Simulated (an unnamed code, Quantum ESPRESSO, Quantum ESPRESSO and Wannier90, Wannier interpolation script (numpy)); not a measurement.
# free-standing square Ru monolayer, spacing 3.069 A: intrinsic Hall effects

How large a transverse current does the Berry curvature of free-standing square Ru monolayer, spacing 3.069 A drive, and how does it follow the filling?

Program: Quantum ESPRESSO and Wannier90. Level of theory: PBE, plane waves, spinors with spin–orbit coupling; Wannier interpolation. Results are calculated unless marked as measured.

### 1. Set-up

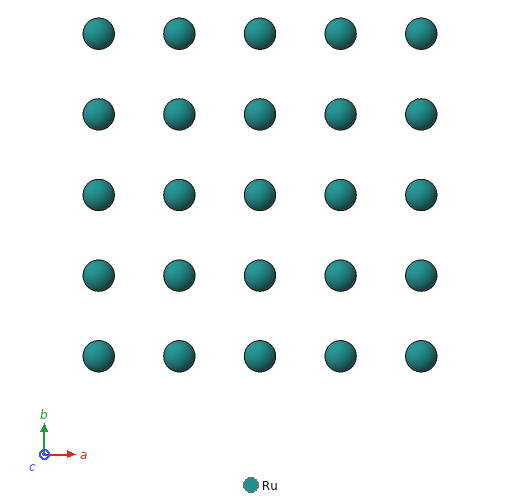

The starting structure, seen from above (ruthenium teal). 4×4×1 cells are drawn. Some periodic images of atoms are drawn too.

The cell holds 1 atom: 1 Ru. Its edges and angles: a = 3.069 Å, b = 3.069 Å, c = 14.000 Å, α = 90.0°, β = 90.0°, γ = 90.0°. model lattice. Vacuum lies along c.

 

### 2. The state with spin–orbit coupling

Without spin–orbit coupling the anomalous Hall conductivity of a collinear magnet vanishes, so the run uses two-component states. It also sets the energy scale for the windows of the Wannier step. With the coupling on, the direction of the moments lowers the symmetry and decides which components may be finite.

Starting order: parallel moments, majority spin along (0.00, 0.00, 1.00).

Input file scf.in:

```
&control
  calculation = 'scf', prefix = 'w', outdir = './tmp', pseudo_dir = './pseudo'
/
&system
  ibrav = 0, nat = 1, ntyp = 1
  ecutwfc = 71
  occupations = 'smearing', smearing = 'mv', degauss = 0.009996
  nbnd = 29
  noncolin = .true., lspinorb = .true.
  starting_magnetization(1) = 0.141, angle1(1) = 0.0000, angle2(1) = 0.0000
/
&electrons
  conv_thr = 1e-09, mixing_beta = 0.4, mixing_mode = 'plain', electron_maxstep = 100
/
CELL_PARAMETERS angstrom
 3.06900000 0.00000000 0.00000000
 0.00000000 3.06900000 0.00000000
 0.00000000 0.00000000 14.00000000
ATOMIC_SPECIES
 Ru 1.0 Ru.upf
ATOMIC_POSITIONS crystal
 Ru 0.00000000 0.00000000 0.50000000
K_POINTS automatic
 5 5 1 0 0 0
```

Started as:

```
$ OMP_NUM_THREADS=1 mpirun -n 2 pw.x -nk 2 -in scf.in > scf.out
```

Log:

```text
[excerpt: banner, timings and solver notes left out]
Program PWSCF v.7.5 starts
     bravais-lattice index     =            0
     lattice parameter (alat)  =       5.7996  a.u.
     unit-cell volume          =     889.8533 (a.u.)^3
     number of atoms/cell      =            1
     number of atomic types    =            1
     number of electrons       =        16.00
     number of Kohn-Sham states=           29
     kinetic-energy cutoff     =      71.0000  Ry
     charge density cutoff     =     284.0000  Ry
     scf convergence threshold =      1.0E-09
     mixing beta               =       0.4000
     number of iterations used =            8  plain     mixing
     Exchange-correlation= PBE
                           (   1   4   3   4   0   0   0)
     Noncollinear calculation with spin-orbit
     celldm(1)=   5.799569  celldm(2)=   0.000000  celldm(3)=   0.000000
     celldm(4)=   0.000000  celldm(5)=   0.000000  celldm(6)=   0.000000
     crystal axes: (cart. coord. in units of alat)
               a(1) = (   1.000000   0.000000   0.000000 )
               a(2) = (   0.000000   1.000000   0.000000 )
               a(3) = (   0.000000   0.000000   4.561746 )
     reciprocal axes: (cart. coord. in units 2 pi/alat)
               b(1) = (  1.000000  0.000000  0.000000 )
[... cut ...]
     estimated scf accuracy    <       0.00000006 Ry
     total magnetization       =     0.00     0.00     2.39 Bohr mag/cell
     absolute magnetization    =     2.47 Bohr mag/cell
     iteration #100     ecut=    71.00 Ry     beta= 0.40
     total energy              =    -201.85438125 Ry
     estimated scf accuracy    <       0.00000005 Ry
     total magnetization       =     0.00     0.00     2.39 Bohr mag/cell
     absolute magnetization    =     2.47 Bohr mag/cell
     End of self-consistent calculation
     convergence NOT achieved after 100 iterations: stopping
     XML data file, charge density
     Called by init_run:
     Called by electrons:
     Called by c_bands:
     Called by *egterg:
     Called by h_psi:
                                        0.00s GPU  (    1677 calls)
     General routines
     Parallel routines
=------------------------------------------------------------------------------=
   JOB DONE.
=------------------------------------------------------------------------------=
=------------------------------------------------------------------------------=
   JOB DONE.
=------------------------------------------------------------------------------=
```

Run time: 3.2 min. Hardware: 2 MPI ranks of Intel Xeon 6975P-C (Granite Rapids), shared host.

No converged result was reached; the numbers in the log don't describe the system.

### 3. Outcome

| Property | Result |
| --- | --- |
| Hall conductivities | none obtained |

The self-consistent run didn't converge, so no Wannier model was built.

[Logs and program files are shortened in this print: banners, set-up blocks, solver, clock and traceback lines can be left out without a mark of their own.]

[Logs are printed without paths, hosts, clocks, repeated set-up lines and the standing remarks that a program may print on its own settings, such as how far it seeks lower states.]

[Hosts, paths, dates, database ids (printed as entryN), source tags and the programs' standing remarks are cut or masked in the printed files.]

[Where a cell is said to come from a database of computed structures, the database is the Materials Project.]

[Lattice constants of own cells that a recipe calls measured were typed without a cited source.]
